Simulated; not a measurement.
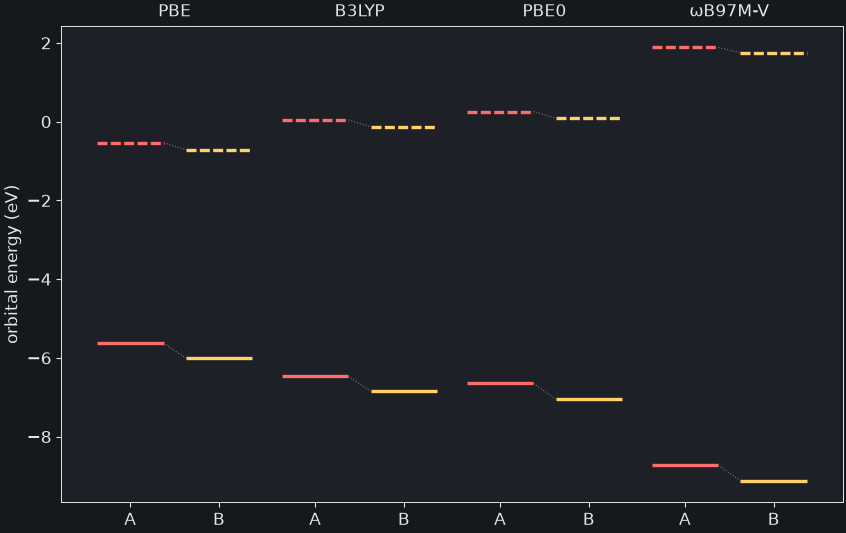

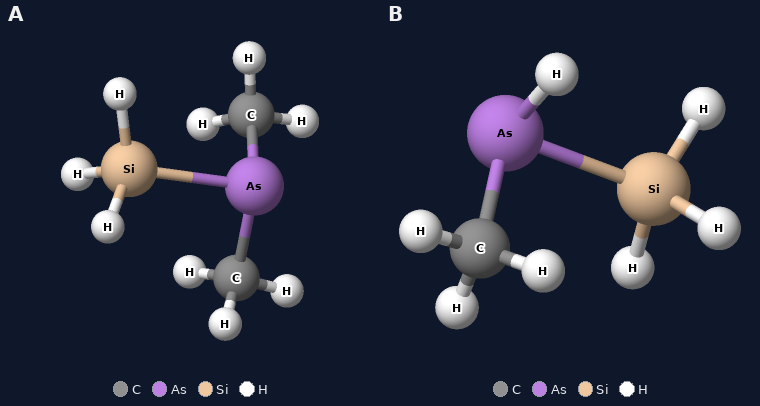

One change: A, C₂H₉AsSi (SMILES C[As](C)[SiH3]), becomes B, CH₇AsSi (SMILES C[AsH][SiH3]). CH₃ on As is replaced by H. HOMO (solid) and LUMO (dashed) computed in def2-TZVPP at PBE0-D4/def2-TZVP geometries, both minima by their frequencies, gas phase. Empty levels above zero depend strongly on the basis.

What does the change do to HOMO and LUMO?

PBE: the HOMO falls by 0.38 eV, the LUMO falls by 0.18 eV, and the separation goes from 5.09 to 5.29 eV. B3LYP: the HOMO falls by 0.39 eV, the LUMO falls by 0.18 eV, and the separation goes from 6.51 to 6.72 eV. PBE0: the HOMO falls by 0.40 eV, the LUMO falls by 0.16 eV, and the separation goes from 6.90 to 7.13 eV. ωB97M-V: the HOMO falls by 0.40 eV, the LUMO falls by 0.14 eV, and the separation goes from 10.61 to 10.87 eV.

Do the functionals agree on the effect?

They agree on the direction for both levels; the HOMO shift lies between −0.40 and −0.38 eV and the LUMO shift between −0.18 and −0.14 eV, while the separations themselves differ by up to 5.6 eV between functionals.
